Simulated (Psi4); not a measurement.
**A workflow on SnH2Cl2 (SMILES [Cl][SnH2][Cl])**

Aim: a structure relaxation (singlet SnH2Cl2, PBE0/def2-TZVPD), then the energy (doublet [SnH2Cl2]+, UPBE0/def2-TZVPD), then a geometry optimisation (doublet [SnH2Cl2]+, UPBE0/def2-TZVPD), then the energy (doublet [SnH2Cl2]−, UPBE0/def2-TZVPD), then a structure relaxation (doublet [SnH2Cl2]−, UPBE0/def2-TZVPD) of Cl2H2Sn. 

Program for the calculation: Psi4 1.11.

## (1) Starting point

SnH2Cl2 has 5 atoms, charge 0, and is taken as a singlet. As SMILES, `[Cl][SnH2][Cl]`. The shape is that of a PBE0-D4/def2-TZVP optimisation. The run starts from this shape.

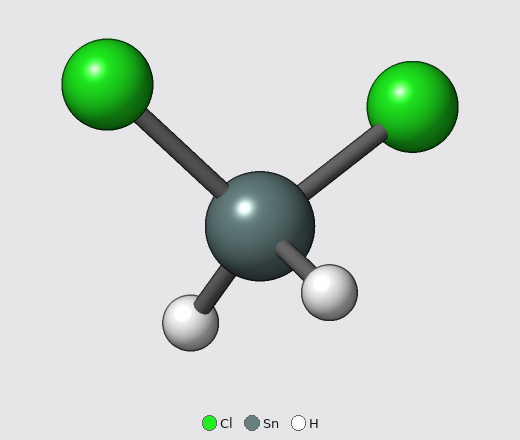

Viewed from a chosen angle; chlorine green, tin teal, hydrogen white.

## (2) A structure relaxation at PBE0/def2-TZVPD (density fitting, core potential) (run 1)

input.inp

```
memory 1600 mb

molecule mol {
  0 1
  Cl    -1.795300    -0.326200     1.206500
  Sn     0.192400    -0.102900     0.038600
  Cl    -0.250400     1.295500    -1.753900
  H      0.602200    -1.626300    -0.582100
  H      1.301000     0.686300     1.049400
  symmetry c1
}


E, wfn = opt("pbe0/def2-TZVPD", return_wfn=True)
```

Run with:

```bash
psi4 -i input.inp -o input.out -n 1
```

input.out:

```text
[...]
    !!!  WARNING: ECP capability is in beta. Please check occupations closely.  !!!
[...]
  Running in c1 symmetry.
[...]
  Nuclear repulsion =  237.041522240699976
[...]
  Multiplicity = 1
[...]
  Nalpha       = 29
  Nbeta        = 29
[...]
    Number of basis functions: 166
[...]
   @DF-RKS iter   1: -1135.42283003418106   -9.15007e-01   4.83348e-03 DIIS/ADIIS
[...]
    !!!  WARNING: ECP capability is in beta. Please check occupations closely.  !!!
[...]
   @DF-RKS iter   5: -1135.71003382395520   -7.02585e-11   9.30997e-09 DIIS
[...]
    Orbital Energies [Eh]
    ---------------------
    Doubly Occupied:
       1A   -101.700759     2A   -101.700759     3A     -9.527081
       4A     -9.527080     5A     -7.259174     6A     -7.259173
       7A     -7.253928     8A     -7.253927     9A     -7.253670
      10A     -7.253669    11A     -5.201386    12A     -3.535964
      13A     -3.534517    14A     -3.530659    15A     -1.105222
      16A     -1.102133    17A     -1.098246    18A     -1.095862
      19A     -1.095167    20A     -0.842579    21A     -0.825589
      22A     -0.553681    23A     -0.402006    24A     -0.397960
      25A     -0.394910    26A     -0.343719    27A     -0.342823
      28A     -0.336630    29A     -0.329739
[...]
  @DF-RKS Final Energy: -1135.71003382395520
   => Energetics <=
    Nuclear Repulsion Energy =            236.8439280605694535
    One-Electron Energy =               -2120.9586354110369939
    Two-Electron Energy =                 805.2297478304427614
    DFT Exchange-Correlation Energy =     -56.8250743039304638
    Empirical Dispersion Energy =           0.0000000000000000
    VV10 Nonlocal Energy =                  0.0000000000000000
    Total Energy =                      -1135.7100338239554276
[...]
 Multipole Moments:
 ------------------------------------------------------------------------------------
     Multipole            Electronic (a.u.)      Nuclear  (a.u.)        Total (a.u.)
 ------------------------------------------------------------------------------------
 L = 1.  Multiply by 2.5417464519 to convert [e a0] to [Debye]
 Dipole X            :         28.3694156          -27.4676780            0.9017376
 Dipole Y            :        -13.7161023           13.2800470           -0.4360553
 Dipole Z            :          7.2905432           -7.0588696            0.2316736
 Magnitude           :                                                    1.0280796
[...]
  -Total Gradient:
     Atom            X                  Y                   Z
    ------   -----------------  -----------------  -----------------
       1       -0.000139890553     0.000052625767    -0.000017454229
       2       -0.000156849616     0.000007942108    -0.000079637749
       3       -0.000121589163     0.000069678208    -0.000049477498
       4       -0.000130159158     0.000097975836    -0.000014418020
       5       -0.000085965428     0.000078624014    -0.000001944781
[...]
    Final optimized geometry and variables:
    Molecular point group: c1
    Full point group: C1
    Geometry (in Angstrom), charge = 0, multiplicity = 1:
    CL          -1.552520006442    -0.436525679855     1.283720689022
    SN           0.433954536643    -0.209805027253     0.111522797541
    CL          -0.003975835273     1.189042918745    -1.683730519390
    H            0.838952468861    -1.733030364631    -0.511558190332
    H            1.539207788772     0.583446111715     1.122830834611
    Psi4 run time: 0:00:56.31
[...]
```

Standard output:

```text
Optimizer: Optimization complete!
```

It took 58 s on 1 thread of AMD EPYC 7R43 (Zen 3), shared host; peak memory 0.83 GiB.

Steps, from the record of the run:

```csv
step,energy from the first frame kept (eV),largest force (eV/Å)
0,0.0000,0.0345
1,-0.0001,0.0122
2,-0.0003,0.0119
3,0.0000,0.0091
```

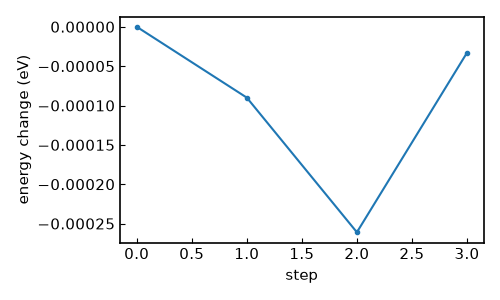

Energy along the run.

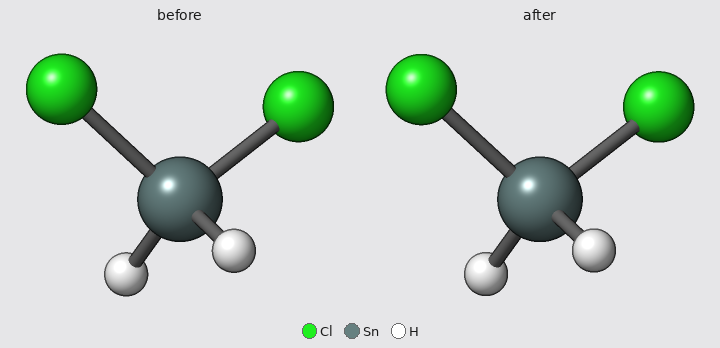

Before and after, at one scale.

After the run. Bond lengths: Cl1–Sn2 2.318 Å, Sn2–Cl3 2.318 Å, Sn2–H4 1.695 Å, Sn2–H5 1.695 Å. Angles: Cl1–Sn2–Cl3 106.8°, Cl1–Sn2–H4 107.6°, Cl1–Sn2–H5 107.6°, Cl3–Sn2–H4 107.6°, Cl3–Sn2–H5 107.6°, H4–Sn2–H5 119.0°.

## (3) The doublet cation: a single-point energy at UPBE0/def2-TZVPD (density fitting, core potential) (run 2)

job.in

```
memory 1600 mb

molecule molecule1 {
  1 2
  Cl    -1.795143    -0.329101     1.210526
  Sn     0.191332    -0.102380     0.038328
  Cl    -0.246598     1.296468    -1.756925
  H      0.596330    -1.625606    -0.584753
  H      1.296585     0.690871     1.049636
  symmetry c1
}

set reference uks

energy('pbe0/def2-TZVPD')
```

Run with:

```bash
psi4 -i job.in -o job.out -n 1
```

job.out:

```text
[...]
    !!!  WARNING: ECP capability is in beta. Please check occupations closely.  !!!
[...]
  Running in c1 symmetry.
[...]
  Nuclear repulsion =  236.843914767714296
[...]
  Multiplicity = 2
[...]
  Nalpha       = 29
  Nbeta        = 28
[...]
    Number of basis functions: 166
[...]
   @DF-UKS iter   1: -1135.05027153795754   -5.27706e-01   4.47766e-03 DIIS/ADIIS
[...]
   @DF-UKS iter  30: -1135.30661349876300   -1.71629e-07   5.71753e-07 DIIS
[...]
   @S^2 Observed:                7.578953898E-01
[...]
    Orbital Energies [Eh]
    ---------------------
    Alpha Occupied:
       1A   -101.947086     2A   -101.947064     3A     -9.770839
       4A     -9.770818     5A     -7.504219     6A     -7.504196
       7A     -7.500946     8A     -7.500926     9A     -7.495424
      10A     -7.495404    11A     -5.422078    12A     -3.755515
      13A     -3.755079    14A     -3.752293    15A     -1.324678
      16A     -1.322294    17A     -1.319889    18A     -1.316087
      19A     -1.315167    20A     -1.078325    21A     -1.062331
      22A     -0.775190    23A     -0.631025    24A     -0.619369
      25A     -0.616350    26A     -0.585887    27A     -0.568947
      28A     -0.565592    29A     -0.558988
    Alpha Virtual:
[...]
  @DF-UKS Final Energy: -1135.30661349876300
   => Energetics <=
    Nuclear Repulsion Energy =            236.8439147677142955
    One-Electron Energy =               -2107.6639237436484109
    Two-Electron Energy =                 792.0804393160599375
    DFT Exchange-Correlation Energy =     -56.5670438388889210
    Empirical Dispersion Energy =           0.0000000000000000
    VV10 Nonlocal Energy =                  0.0000000000000000
    Total Energy =                      -1135.3066134987629994
[...]
 Multipole Moments:
 ------------------------------------------------------------------------------------
     Multipole            Electronic (a.u.)      Nuclear  (a.u.)        Total (a.u.)
 ------------------------------------------------------------------------------------
 L = 1.  Multiply by 2.5417464519 to convert [e a0] to [Debye]
 Dipole X            :         28.0909719          -27.4676793            0.6232926
 Dipole Y            :        -13.5813446           13.2800423           -0.3013023
 Dipole Z            :          7.2188400           -7.0588645            0.1599755
 Magnitude           :                                                    0.7105412
[...]
```

Run time: 48 s. Hardware: 1 thread of AMD EPYC 7R43 (Zen 3), shared host; peak memory 0.73 GiB.

## (4) The doublet cation: a geometry optimisation at UPBE0/def2-TZVPD (density fitting, core potential) (run 3)

Edit job.in of step 3 so:

```diff
@@ -1,4 +1,4 @@
-memory 1600 mb
+memory 1.6 GB
 
-molecule molecule1 {
+molecule system {
   1 2
@@ -12,4 +12,6 @@
 
+set basis def2-TZVPD
 set reference uks
+set geom_maxiter 50
 
-energy('pbe0/def2-TZVPD')
+optimize('pbe0')
```

Run with:

```bash
psi4 -i job.in -o job.out -n 1
```

job.out:

```text
[...]
    !!!  WARNING: ECP capability is in beta. Please check occupations closely.  !!!
[...]
  Running in c1 symmetry.
[...]
  Nuclear repulsion =  236.843914767714296
[...]
  Multiplicity = 2
[...]
  Nalpha       = 29
  Nbeta        = 28
[...]
    Number of basis functions: 166
[...]
   @DF-UKS iter   1: -1135.05027153795754   -5.27706e-01   4.47766e-03 DIIS/ADIIS
[...]
    !!!  WARNING: ECP capability is in beta. Please check occupations closely.  !!!
[...]
   @DF-UKS iter   8: -1135.30681422849193   -4.20641e-11   9.51079e-09 DIIS
[...]
   @S^2 Observed:                7.587727603E-01
[...]
    Orbital Energies [Eh]
    ---------------------
    Alpha Occupied:
       1A   -101.946345     2A   -101.946342     3A     -9.770173
       4A     -9.770170     5A     -7.503364     6A     -7.503360
       7A     -7.500343     8A     -7.500341     9A     -7.494801
      10A     -7.494799    11A     -5.422352    12A     -3.755603
      13A     -3.755392    14A     -3.752725    15A     -1.324932
      16A     -1.322512    17A     -1.319907    18A     -1.316352
      19A     -1.315410    20A     -1.077874    21A     -1.062036
      22A     -0.773700    23A     -0.630630    24A     -0.619833
      25A     -0.615525    26A     -0.585093    27A     -0.568121
      28A     -0.564775    29A     -0.559140
    Alpha Virtual:
[...]
  @DF-UKS Final Energy: -1135.30681422849193
   => Energetics <=
    Nuclear Repulsion Energy =            236.9244494931841700
    One-Electron Energy =               -2107.8442743744744803
    Two-Electron Energy =                 792.1768633983906511
    DFT Exchange-Correlation Energy =     -56.5638527455919515
    Empirical Dispersion Energy =           0.0000000000000000
    VV10 Nonlocal Energy =                  0.0000000000000000
    Total Energy =                      -1135.3068142284917030
[...]
 Multipole Moments:
 ------------------------------------------------------------------------------------
     Multipole            Electronic (a.u.)      Nuclear  (a.u.)        Total (a.u.)
 ------------------------------------------------------------------------------------
 L = 1.  Multiply by 2.5417464519 to convert [e a0] to [Debye]
 Dipole X            :         27.5195136          -26.8855195            0.6339941
 Dipole Y            :        -13.3062256           12.9997130           -0.3065126
 Dipole Z            :          7.0718555           -6.9089516            0.1629040
 Magnitude           :                                                    0.7227975
[...]
  -Total Gradient:
     Atom            X                  Y                   Z
    ------   -----------------  -----------------  -----------------
       1       -0.000155479191     0.000038116783     0.000012202092
       2        0.000100842235    -0.000053669121     0.000026783379
       3       -0.000108554619     0.000091694775    -0.000083843205
       4       -0.000220519247     0.000075425169    -0.000073119666
       5       -0.000200884442     0.000131161233    -0.000032339401
[...]
    Final optimized geometry and variables:
    Molecular point group: c1
    Full point group: C1
    Geometry (in Angstrom), charge = 1, multiplicity = 2:
    CL          -1.542529761554    -0.448303650809     1.296200541575
    SN           0.425471823178    -0.205723595563     0.109336895052
    CL           0.015106885000     1.186839402610    -1.688715661147
    H            0.835096857050    -1.747146140537    -0.521288354551
    H            1.543507708353     0.597109345676     1.132573980454
    Psi4 run time: 0:03:13.73
[...]
```

Standard output:

```text
Optimizer: Optimization complete!
```

Run time: 3.3 min. Hardware: 1 thread of AMD EPYC 7R43 (Zen 3), shared host; peak memory 0.83 GiB.

Steps, from the record of the run:

```csv
step,energy from the first frame kept (eV),largest force (eV/Å)
0,0.0000,0.2788
1,-0.0048,0.0507
2,-0.0052,0.0275
3,-0.0052,0.0144
4,-0.0054,0.0141
5,-0.0055,0.0126
```

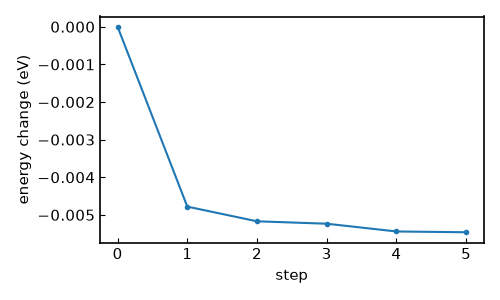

Energy along the run.

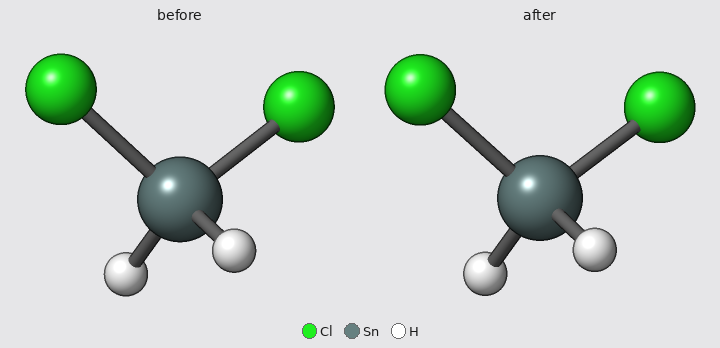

Before and after, at one scale.

After the run. Bond lengths: Cl1–Sn2 2.311 Å, Sn2–Cl3 2.311 Å, Sn2–H4 1.715 Å, Sn2–H5 1.715 Å. Angles: Cl1–Sn2–Cl3 108.2°, Cl1–Sn2–H4 107.3°, Cl1–Sn2–H5 107.3°, Cl3–Sn2–H4 107.3°, Cl3–Sn2–H5 107.3°, H4–Sn2–H5 119.0°.

## (5) The doublet anion: the energy at UPBE0/def2-TZVPD (density fitting, core potential) (run 4)

job.in

```
memory 1600 mb

molecule m {
  -1 2
  Cl    -3.39232862    -0.62191076     2.28756261
  Sn     0.36156508    -0.19347016     0.07242942
  Cl    -0.46600268     2.44996945    -3.32010707
  H      1.12690038    -3.07195013    -1.10502302
  H      2.45019055     1.30555698     1.98352457
  units bohr
  symmetry c1
}

set basis def2-TZVPD
set reference uks

result = energy('pbe0')
```

Run with:

```bash
psi4 -i job.in -o job.out -n 1
```

job.out:

```text
[...]
    !!!  WARNING: ECP capability is in beta. Please check occupations closely.  !!!
[...]
  Running in c1 symmetry.
[...]
  Nuclear repulsion =  236.843914910763203
[...]
  Multiplicity = 2
[...]
  Nalpha       = 30
  Nbeta        = 29
[...]
    Number of basis functions: 166
[...]
   @DF-UKS iter   1: -1135.22370222698805   -7.29853e-01   5.84150e-03 ADIIS/DIIS
[...]
   @DF-UKS iter  11: -1135.70620020416345   -3.57247e-07   9.02089e-07 DIIS
[...]
   @S^2 Observed:                7.520001963E-01
[...]
    Orbital Energies [Eh]
    ---------------------
    Alpha Occupied:
       1A   -101.512386     2A   -101.512198     3A     -9.340110
       4A     -9.339931     5A     -7.071708     6A     -7.071529
       7A     -7.067209     8A     -7.067029     9A     -7.067011
      10A     -7.066830    11A     -4.988507    12A     -3.323443
      13A     -3.320625    14A     -3.316887    15A     -0.894419
      16A     -0.891730    17A     -0.886127    18A     -0.884198
      19A     -0.883685    20A     -0.662468    21A     -0.646609
      22A     -0.367887    23A     -0.220563    24A     -0.219388
      25A     -0.215572    26A     -0.168144    27A     -0.167659
      28A     -0.162229    29A     -0.152384    30A      0.059124
    Alpha Virtual:
[...]
  @DF-UKS Final Energy: -1135.70620020416345
   => Energetics <=
    Nuclear Repulsion Energy =            236.8439149107632034
    One-Electron Energy =               -2132.1338008707821245
    Two-Electron Energy =                 816.5868452074100787
    DFT Exchange-Correlation Energy =     -57.0031594515546374
    Empirical Dispersion Energy =           0.0000000000000000
    VV10 Nonlocal Energy =                  0.0000000000000000
    Total Energy =                      -1135.7062002041634514
[...]
 Multipole Moments:
 ------------------------------------------------------------------------------------
     Multipole            Electronic (a.u.)      Nuclear  (a.u.)        Total (a.u.)
 ------------------------------------------------------------------------------------
 L = 1.  Multiply by 2.5417464519 to convert [e a0] to [Debye]
 Dipole X            :         27.7417488          -27.4676793            0.2740695
 Dipole Y            :        -13.4138793           13.2800423           -0.1338369
 Dipole Z            :          7.1304626           -7.0588644            0.0715982
 Magnitude           :                                                    0.3132933
[...]
```

Run time: 22 s. Hardware: 1 thread of AMD EPYC 7R43 (Zen 3), shared host; peak memory 0.73 GiB.

(Part 1 of 2 ends here.)
